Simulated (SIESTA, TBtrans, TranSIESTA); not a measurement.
# Transport through 11 atomic layers of Si(001), Si-terminated, between Al(100) leads (relaxed at zero bias, lead layers held), part 4 of 4

A study of how the conductance of 11 atomic layers of Si(001), Si-terminated, between Al(100) leads (relaxed at zero bias, lead layers held) changes with the level of theory. The current runs along the third cell vector; the first and last atoms are layers of the leads.

SIESTA 5.4.2, TranSIESTA 5.4.2 and TBtrans 5.4.2; PBE, numerical atomic orbitals (DZP), PseudoDojo norm-conserving files converted to PSML; other levels are named step by step (the session's first sound run).

So far, conductance (G₀): step 5 (T(E) at 0 V) 0.0620; step 7 (case periodic cell) 0.0625; step 9 (case basis SZP, periodic cell) 0.0498; step 11 (LDA PseudoDojo norm-conserving, case functional LDA, periodic …) 0.0721.

### 13. Transmission at zero bias

This step: PBE, numerical atomic orbitals (DZP), PseudoDojo norm-conserving files converted to PSML; Hamiltonian of the periodic cell between leads' self-energies (TBtrans 5.4.2).

Input file TBT.fdf:

```
TS.Voltage 0 eV
TBT.HS DEV.TSHS
%block TBT.k
  24 0 0 0.0
  0 24 0 0.0
  0 0 1 0.0
%endblock TBT.k
%block TBT.Contour.line
  from -0.62 eV to 0.62 eV
  delta 0.04 eV
  method mid-rule
%endblock TBT.Contour.line
TBT.T.Bulk true
TBT.DOS.Gf true
TBT.T.Eig 0
TBT.Elecs.Eta 0.0001 eV
%include DEV.fdf
```

Launch:

```console
$ OMP_NUM_THREADS=1 mpirun -n 4 tbtrans TBT.fdf > dense.tbt0.out
```

Output:

```text
[set-up: chosen lines alone; mixer, timer, moment and ruler lines and repeats of a warning are left out throughout]
                           *  WELCOME TO TBtrans  *
reinit: Reading from file TBT.fdf
reinit: System Label: DEV
tbt: Number of transport k-points = 290
tbt: Electronic temperature (reference)             =  300.0000 K
tbt: No applied bias
tbt:           >> Electrodes <<
tbt: >> Left
tbt:   Chemical shift                               =    0.000000 eV
tbt:   Electronic temperature                       =  300.000000 K
[...]
tbt:   Electronic temperature                       =  300.000000 K
tbt:   Electrode self-energy imaginary Eta          =  0.1000E-03 eV
ts:              >> TBtrans contour <<
 Left principal cell is perfect!
 Right principal cell is perfect!
Region (21): [A]-device
  [ 9 -- 29 ]
  [ 1 -- 8 ]
  [ 9 -- 14 ]
  [ 30 -- 37 ]
  [ 23 -- 29 ]
Region (4): [TRI] device region
tbt: [memory] sum of electrode and sparse: 24.173 MB
tbt: Estimated file size of DEV.TBT.nc: 16.613 MB
[...]
Currents (ensure entire Fermi function window):
Left -> Right, V [V] / I [A]:  0.00000     V /  0.00000     A
Left -> Right, V [V] / P [W]:  0.00000     V /  0.00000     W
```

Elapsed: 4.6 min, on 4 MPI ranks of Arm Neoverse V2, shared host; peak memory 0.29 GiB.

One spin. Transmission against energy, zero at the Fermi level:

| energy (eV) | transmission |
| --- | --- |
| -0.600 | 0.129 |
| -0.480 | 0.0762 |
| -0.320 | 0.0413 |
| -0.200 | 0.0358 |
| -0.080 | 0.0478 |
| 0.000 | 0.0629 |
| 0.080 | 0.0669 |
| 0.200 | 0.0918 |
| 0.320 | 0.121 |
| 0.480 | 0.141 |
| 0.600 | 0.180 |

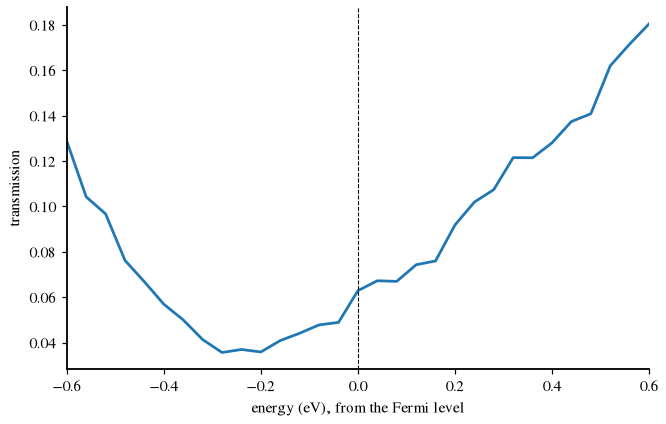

Transmission against energy.

The conductance is 0.0596 G0, 3.9 % under that of the case PBE, DZP. Per area that is a resistance of 0.0354 Ω µm².

### 14. The ladder of levels

This step: transmission of one junction over levels of basis, functional and code, with cost (SIESTA post-processed).

The levels are set side by side. They share one geometry, unless a row names other leads, so they differ by the settings that each row names.

Times from shared hosts. Ladder, by row:

| level | program | T at E_F, sum over listed spins | conductance (G0) | r.m.s. of T(E) from the first row | core-minutes, all zero-bias steps |
| --- | --- | --- | --- | --- | --- |
| PBE, DZP | TBtrans | 0.06124 | 0.06199 | 0 | 34.43 |
| periodic cell | TBtrans | 0.06186 | 0.06253 | 0.006031 | 16.07 |
| basis SZP, periodic cell | TBtrans | 0.04874 | 0.04978 | 0.01786 | 7.68 |
| functional LDA, periodic cell | TBtrans | 0.07173 | 0.07212 | 0.01935 | 16.41 |
| periodic cell, transverse k mesh 24×24 | TBtrans | 0.06285 | 0.05959 | 0.01356 | 29.6 |

1e-10 stands for smaller values and for energies where a level's lead has no channel. Table of transmission by energy, zero at the Fermi level:

| energy (eV) | PBE, DZP | periodic cell | basis SZP, periodic cell | functional LDA, periodic cell | periodic cell, transverse k mesh … |
| --- | --- | --- | --- | --- | --- |
| -0.600 | 0.115 | 0.119 | 0.0977 | 0.128 | 0.129 |
| -0.480 | 0.0659 | 0.0657 | 0.0528 | 0.0758 | 0.0762 |
| -0.400 | 0.0585 | 0.0518 | 0.0438 | 0.0649 | 0.0569 |
| -0.280 | 0.0455 | 0.0453 | 0.0338 | 0.0700 | 0.0356 |
| -0.160 | 0.0516 | 0.0509 | 0.0369 | 0.0607 | 0.0409 |
| -0.040 | 0.0591 | 0.0599 | 0.0504 | 0.0692 | 0.0489 |
| 0.000 | 0.0612 | 0.0619 | 0.0487 | 0.0717 | 0.0629 |
| 0.040 | 0.0649 | 0.0655 | 0.0495 | 0.0745 | 0.0672 |
| 0.160 | 0.0687 | 0.0675 | 0.0585 | 0.0800 | 0.0759 |
| 0.280 | 0.105 | 0.112 | 0.0717 | 0.137 | 0.107 |
| 0.320 | 0.114 | 0.116 | 0.0798 | 0.118 | 0.121 |
| 0.400 | 0.0983 | 0.0998 | 0.0933 | 0.107 | 0.128 |
| 0.480 | 0.116 | 0.119 | 0.0973 | 0.176 | 0.141 |
| 0.600 | 0.178 | 0.184 | 0.155 | 0.204 | 0.180 |

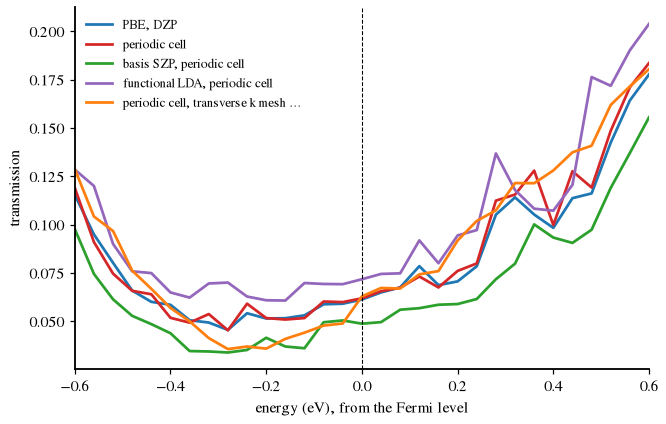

Transmission against energy.

### 15. Outcome

```yaml
conductance_pbe_dzp: 0.0620 G₀
conductance_periodic_cell: 0.0625 G₀
conductance_basis_szp_periodic_cell: 0.0498 G₀
conductance_functional_lda_periodic_cell: 0.0721 G₀
conductance_periodic_cell_transverse_k_mesh_24x24: 0.0596 G₀
largest_force_component_left_on_a_free_atom_in_the_relaxation_shown_at_its_settings: 0.0726 eV/Å
```

In words: The conductance is 0.0620 G0 by PBE, DZP and spans 0.0498 (basis SZP, periodic cell) to 0.0721 G0 (functional LDA, periodic cell) over the 5 levels of the ladder counted here; side tests aren't counted. So the choice matters moderately. In the case PBE, DZP the junction passes 1.9 % of what the lead's channels allow. Among rungs that give a conductance the cost spans 7.7 to 34 core-minutes on shared hosts, where costs within about 30 % count as alike and the number of cycles enters too; among the ladder's rungs the cheapest within 10 % of the conductance by PBE, DZP is periodic cell, a match at the Fermi level that need not hold over the whole curve. In the case periodic cell, transverse k mesh 24×24 T(E) doesn't run one way near the Fermi level; it lies from 0.048 to 0.067 within 0.08 eV. T(E) is not on one transverse mesh throughout (12×12 and 24×24), so differences between cases hold the meshes' errors too. TranSIESTA warns that the electrodes have fewer than the 20 k-points along the current that it recommends. The first level has open boundaries; rungs on a periodic cell are best compared with each other, since against an open run the change of boundary enters too. The barrier is strained to the lead's lattice, with one termination and registry; semilocal functionals give it too small a gap. Of the session's 17 records, 4 are not shown: repeated electrode runs and relaxations, cycles of the same form as earlier ones, some side tests of settings, or summaries that rest on unsound runs.

[Logs are printed without paths, hosts, clocks, repeated set-up lines and the standing remarks that a program may print on its own settings, such as how far it seeks lower states.]

[Hosts, paths, dates, database ids (printed as entryN), source tags and the programs' standing remarks are cut or masked in the printed files.]

[The hand estimate by Mott's formula is printed only where it lies within 25 % of the full integral.]
